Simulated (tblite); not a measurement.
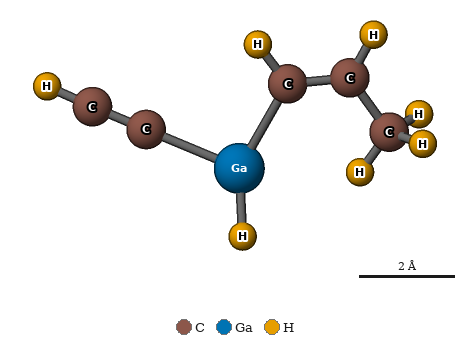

The starting structure (ball-and-stick view, seen at a tilt). Sticks mark near contacts. Bond lengths as drawn: C–C 1.23 to 1.48 Å, C–Ga 2.14 to 2.15 Å, C–H 1.05 to 1.12 Å and Ga–H 1.44 Å.

**Run report: C5H7Ga, geometry relaxation**

- system: C5H7Ga
- method: GFN2-xTB geometry optimisation, gas phase (tblite 0.8.0)

**The input**
```
{"job": {"kind": "relax", "xc": "GFN2-xTB", "basis": "xTB"}, "charge": 0, "multiplicity": 1}
C      3.801200    -0.455400    -1.139000
C      2.766600     0.078600    -0.733400
Ga     0.971900     0.967400     0.028600
C     -0.259900    -0.787800     0.107000
C     -1.567100    -0.769200     0.256000
C     -2.241100     0.545300     0.338900
H      4.669900    -0.917600    -1.512200
H      1.128300     2.240800     0.692600
H      0.255300    -1.744400     0.047000
H     -2.175200    -1.668700     0.297200
H     -2.973600     0.579000    -0.511900
H     -2.850600     0.561300     1.266200
H     -1.530200     1.371200     0.261600
```

The first line tells a small driver script what to run in tblite; the rest is the geometry in Å.

Run as:
```bash
OMP_NUM_THREADS=1 python <driver script> task.json out
```

**Log**
```
step      E/eV     max force
  0    -416.31740    4.028
  1    -416.54938    4.153
  2    -416.71451    2.389
  3    -416.80193    0.715
  4    -416.83386    0.588
  5    -416.85576    0.657
  6    -416.87881    0.459
  7    -416.89801    0.441
  8    -416.90720    0.359
  9    -416.91247    0.237
 10    -416.91642    0.173
 11    -416.91877    0.168
 12    -416.92111    0.192
 13    -416.92347    0.163
 14    -416.92631    0.149
 15    -416.92930    0.157
 16    -416.93205    0.121
 17    -416.93411    0.121
 18    -416.93549    0.086
 19    -416.93638    0.084
 20    -416.93705    0.064
 21    -416.93774    0.080
 22    -416.93866    0.125
 23    -416.93987    0.143
 24    -416.94123    0.113
 25    -416.94249    0.101
 26    -416.94363    0.099
 27    -416.94483    0.096
 28    -416.94619    0.101
 29    -416.94752    0.086
 30    -416.94855    0.092
 31    -416.94938    0.089
 32    -416.95037    0.101
 33    -416.95171    0.095
 34    -416.95310    0.100
 35    -416.95419    0.085
 36    -416.95500    0.089
 37    -416.95568    0.091
 38    -416.95629    0.062
 39    -416.95673    0.047
 40    -416.95705    0.064
 41    -416.95737    0.079
 42    -416.95779    0.075
 43    -416.95836    0.049
 44    -416.95867    0.044
 45    -416.95898    0.062
 46    -416.95952    0.080
 47    -416.96038    0.077
 48    -416.96138    0.070
 49    -416.96222    0.087
 50    -416.96296    0.092
 51    -416.96376    0.092
 52    -416.96466    0.075
 53    -416.96540    0.055
 54    -416.96576    0.031
 55    -416.96588    0.050
 56    -416.96594    0.052
 57    -416.96603    0.027
 58    -416.96622    0.048
 59    -416.96629    0.040
 60    -416.96634    0.016
 61    -416.96639    0.017
 62    -416.96647    0.026
 63    -416.96655    0.032
 64    -416.96660    0.025
 65    -416.96663    0.018
 66    -416.96667    0.018
 67    -416.96672    0.018
 68    -416.96677    0.025
 69    -416.96683    0.033
 70    -416.96689    0.031
 71    -416.96697    0.021
 72    -416.96705    0.018
 73    -416.96714    0.022
 74    -416.96721    0.029
 75    -416.96729    0.028
 76    -416.96738    0.020
 77    -416.96747    0.019
 78    -416.96752    0.019
 79    -416.96756    0.022
 80    -416.96760    0.021
 81    -416.96766    0.016
 82    -416.96776    0.027
 83    -416.96789    0.049
 84    -416.96805    0.078
 85    -416.96831    0.103
 86    -416.96872    0.112
 87    -416.96921    0.086
 88    -416.96954    0.031
 89    -416.96966    0.027
 90    -416.96969    0.060
 91    -416.96974    0.020
 92    -416.96977    0.019
 93    -416.96982    0.013
 94    -416.96986    0.013
 95    -416.96988    0.009
```

**Trajectory as extended XYZ (Å, eV, eV/Å), 8 of the 96 frames kept, from step=0 to step=95**
```
13
Properties=species:S:1:pos:R:3:forces:R:3 step=0 energy=-416.31740
C     3.8012   -0.4554   -1.1390   -2.1550   1.1240   0.7810
C     2.7666    0.0786   -0.7334    0.9870  -0.2360  -0.3390
Ga    0.9719    0.9674    0.0286    0.8120  -3.7610  -1.1920
C    -0.2599   -0.7878    0.1070    1.0830   0.4360   0.0120
C    -1.5671   -0.7692    0.2560    0.2590   0.2840  -0.0070
C    -2.2411    0.5453    0.3389   -2.0090  -0.4390  -0.2730
H     4.6699   -0.9176   -1.5122    0.0740  -0.0490   0.0070
H     1.1283    2.2408    0.6926    0.0160   1.7060   0.7250
H     0.2553   -1.7444    0.0470    0.2160   0.0700  -0.0990
H    -2.1752   -1.6687    0.2972   -0.0340   0.1160   0.0280
H    -2.9736    0.5790   -0.5119    0.4820   0.3390   0.6140
H    -2.8506    0.5613    1.2662    0.3810   0.4080  -0.4090
H    -1.5302    1.3712    0.2616   -0.1130   0.0010   0.1530
13
Properties=species:S:1:pos:R:3:forces:R:3 step=14 energy=-416.92631
C     3.7787   -0.4321   -1.1377    0.0570   0.0010  -0.0120
C     2.8016    0.1500   -0.7284   -0.0170   0.0070   0.0620
Ga    1.0999    0.7115    0.0675    0.0230   0.1000  -0.0200
C    -0.2168   -0.7883    0.1313    0.1300   0.0700  -0.0010
C    -1.5370   -0.7263    0.2522    0.0670  -0.0010  -0.0130
C    -2.2932    0.5542    0.3367   -0.0710   0.0230  -0.0030
H     4.6513   -0.8941   -1.5060    0.0800  -0.0140  -0.0510
H     1.0446    2.1951    0.6111   -0.0530  -0.0330  -0.0350
H     0.2687   -1.7599    0.0347   -0.0470  -0.1310   0.0250
H    -2.1259   -1.6372    0.2803   -0.1480  -0.0060  -0.0130
H    -3.0022    0.6226   -0.4879   -0.0190   0.0140  -0.0450
H    -2.8696    0.5992    1.2596    0.0150   0.0340   0.0590
H    -1.6045    1.4059    0.2851   -0.0170  -0.0640   0.0470
13
Properties=species:S:1:pos:R:3:forces:R:3 step=27 energy=-416.94483
C     3.8411   -0.4037   -1.1443    0.0240  -0.0170   0.0230
C     2.8685    0.1193   -0.6502   -0.0240  -0.0100  -0.0150
Ga    1.1141    0.6693    0.0480   -0.0310  -0.0210   0.0240
C    -0.2287   -0.8146    0.1370   -0.0500  -0.0470   0.0360
C    -1.5523   -0.7218    0.2407   -0.0180   0.0100   0.0210
C    -2.2933    0.5718    0.3474    0.0020  -0.0640   0.0070
H     4.7126   -0.8390   -1.5540   -0.0050   0.0520   0.0050
H     0.9564    2.1681    0.5114    0.0230   0.0230  -0.0330
H     0.2199   -1.8106    0.0747   -0.0410   0.0020  -0.0520
H    -2.1798   -1.6136    0.2565    0.0490   0.0620   0.0090
H    -3.0127    0.6634   -0.4695    0.0870   0.0370   0.0150
H    -2.8626    0.6019    1.2786    0.0550   0.0190  -0.0170
H    -1.5876    1.4100    0.3223   -0.0710  -0.0460  -0.0220
13
Properties=species:S:1:pos:R:3:forces:R:3 step=41 energy=-416.95737
C     3.8837   -0.3499   -1.1164    0.0480  -0.0070  -0.0190
C     2.8676    0.0362   -0.5871   -0.0320   0.0300  -0.0050
Ga    1.0940    0.5945    0.0457   -0.0330  -0.0300  -0.0350
C    -0.2688   -0.8731    0.1417    0.0190  -0.0020   0.0110
C    -1.5863   -0.7323    0.2535    0.0160  -0.0160  -0.0060
C    -2.2699    0.5867    0.3727   -0.0050   0.0120   0.0080
H     4.7846   -0.6771   -1.5584    0.0290  -0.0050   0.0170
H     0.9400    2.1394    0.3333    0.0020  -0.0140   0.0140
H     0.1430   -1.8818    0.0501   -0.0040   0.0100  -0.0050
H    -2.2455   -1.5973    0.2579   -0.0140  -0.0130   0.0150
H    -2.9743    0.7208   -0.4461   -0.0360   0.0160  -0.0690
H    -2.8384    0.6397    1.2994   -0.0170  -0.0020   0.0700
H    -1.5341    1.3947    0.3523    0.0260   0.0210   0.0020
13
Properties=species:S:1:pos:R:3:forces:R:3 step=54 energy=-416.96576
C     3.9571   -0.2921   -1.0938   -0.0010   0.0100  -0.0120
C     2.8634    0.0133   -0.6779   -0.0130  -0.0190   0.0080
Ga    1.0692    0.5172   -0.0501    0.0000  -0.0050   0.0020
C    -0.3178   -0.9239    0.1150    0.0010   0.0080  -0.0070
C    -1.6259   -0.7376    0.2739    0.0060  -0.0070   0.0050
C    -2.2617    0.6067    0.4003    0.0050  -0.0090  -0.0050
H     4.9130   -0.5526   -1.4584    0.0130  -0.0080   0.0110
H     0.9321    2.0612    0.2531   -0.0130   0.0000   0.0010
H     0.0586   -1.9468    0.0272   -0.0140   0.0230  -0.0150
H    -2.3125   -1.5809    0.3186    0.0030   0.0030   0.0100
H    -2.9568    0.7779   -0.4224   -0.0040  -0.0170  -0.0140
H    -2.8318    0.6755    1.3272    0.0240  -0.0030   0.0050
H    -1.4913    1.3825    0.3856   -0.0070   0.0250   0.0110
13
Properties=species:S:1:pos:R:3:forces:R:3 step=68 energy=-416.96677
C     3.9660   -0.2874   -1.0867   -0.0020   0.0010  -0.0030
C     2.8593   -0.0032   -0.6898    0.0170   0.0040   0.0010
Ga    1.0661    0.5112   -0.0704    0.0020  -0.0060   0.0050
C    -0.3220   -0.9241    0.0971   -0.0020   0.0010  -0.0060
C    -1.6260   -0.7350    0.2815   -0.0030  -0.0080  -0.0240
C    -2.2608    0.6098    0.4059    0.0010  -0.0070   0.0030
H     4.9315   -0.5392   -1.4329   -0.0050  -0.0040   0.0080
H     0.9261    2.0506    0.2473    0.0040   0.0110  -0.0060
H     0.0493   -1.9478    0.0012   -0.0070   0.0090   0.0000
H    -2.3132   -1.5766    0.3398   -0.0020  -0.0040   0.0080
H    -2.9612    0.7718   -0.4144   -0.0010  -0.0030   0.0000
H    -2.8245    0.6802    1.3359    0.0010   0.0060   0.0170
H    -1.4949    1.3902    0.3841   -0.0020   0.0000  -0.0020
13
Properties=species:S:1:pos:R:3:forces:R:3 step=81 energy=-416.96766
C     3.9783   -0.2911   -1.0713   -0.0050  -0.0080   0.0130
C     2.8732   -0.0025   -0.6731   -0.0090   0.0030  -0.0080
Ga    1.0674    0.5145   -0.0893   -0.0020   0.0110  -0.0060
C    -0.3281   -0.9168    0.0635    0.0020   0.0010   0.0100
C    -1.6281   -0.7336    0.2791   -0.0080   0.0060  -0.0090
C    -2.2674    0.6075    0.4167    0.0010   0.0060   0.0020
H     4.9447   -0.5507   -1.4083    0.0030   0.0020   0.0010
H     0.9257    2.0575    0.2198   -0.0010  -0.0050  -0.0070
H     0.0424   -1.9394   -0.0407    0.0090  -0.0080   0.0020
H    -2.3094   -1.5785    0.3569   -0.0020  -0.0070  -0.0130
H    -2.9929    0.7611   -0.3837    0.0010  -0.0070   0.0130
H    -2.8032    0.6805    1.3636    0.0140   0.0030  -0.0060
H    -1.5070    1.3920    0.3653   -0.0020   0.0010   0.0080
13
Properties=species:S:1:pos:R:3:forces:R:3 step=95 energy=-416.96988
C     4.0019   -0.3017   -1.0038    0.0090   0.0020   0.0000
C     2.8732   -0.0116   -0.6804   -0.0080   0.0040   0.0030
Ga    1.0525    0.5221   -0.1634   -0.0020  -0.0010  -0.0010
C    -0.3407   -0.9093    0.0039    0.0010  -0.0040  -0.0050
C    -1.6349   -0.7314    0.2557    0.0020  -0.0050   0.0030
C    -2.2669    0.6049    0.4577   -0.0010  -0.0040   0.0010
H     4.9872   -0.5581   -1.2845   -0.0040  -0.0070   0.0010
H     0.9049    2.0745    0.0836   -0.0070   0.0040  -0.0030
H     0.0279   -1.9296   -0.1308    0.0040   0.0010  -0.0030
H    -2.3141   -1.5785    0.3295    0.0000  -0.0020   0.0020
H    -3.0789    0.7512   -0.2551    0.0050   0.0060  -0.0020
H    -2.6936    0.6727    1.4591    0.0000   0.0030  -0.0020
H    -1.5226    1.3954    0.3272    0.0010   0.0030   0.0070
```

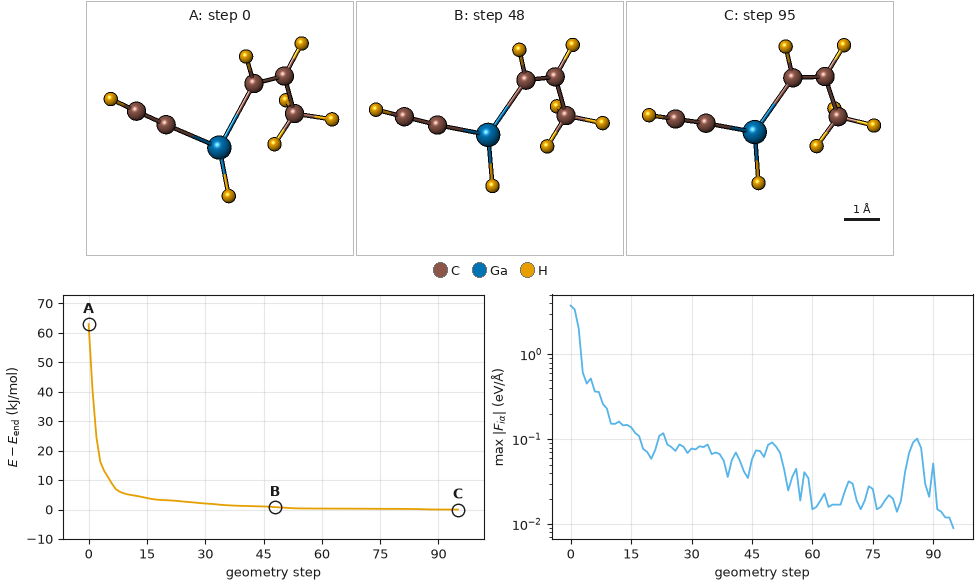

Frames of the relaxation (ball-and-stick view, seen at a tilt) above the curves, on which the letters mark them (steps are counted from 0).

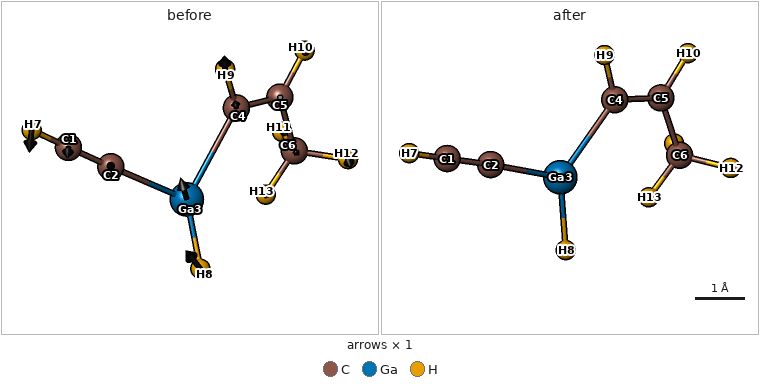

Before (left) and after (right) the relaxation, at one scale (ball-and-stick view, seen at a tilt). The black arrows give the displacements, at true length. Over 95 geometry steps the energy falls by 63.0 kJ/mol. The largest force component goes from 3.8 to 0.009 eV/Å. H8 moves most after the best rigid fit: 0.62 Å. Largest moves by element: H 0.62 Å, Ga 0.49 Å, C 0.29 Å. Among the contacts that change: C2–Ga3 2.143 → 1.966 Å, Ga3–C4 2.146 → 2.004 Å, Ga3–H8 1.445 → 1.579 Å, C6–H11 1.123 → 1.090 Å. Among the angles that change: C2–Ga3–C4 98.9° → 118.1°, C4–Ga3–H8 140.0° → 128.6°, C4–C5–C6 118.1° → 123.9°. (Atoms are counted from 1 in the order of the input.)

**Key numbers**

```csv
quantity,value
outcome,converged
total energy,−416.9699 eV
hardware,"1 CPU thread, shared host"
wall time,0.77 s
peak memory,0.18 GiB
```

Hardware: one thread of Intel Xeon Platinum 8259CL. The machine was shared with other jobs.
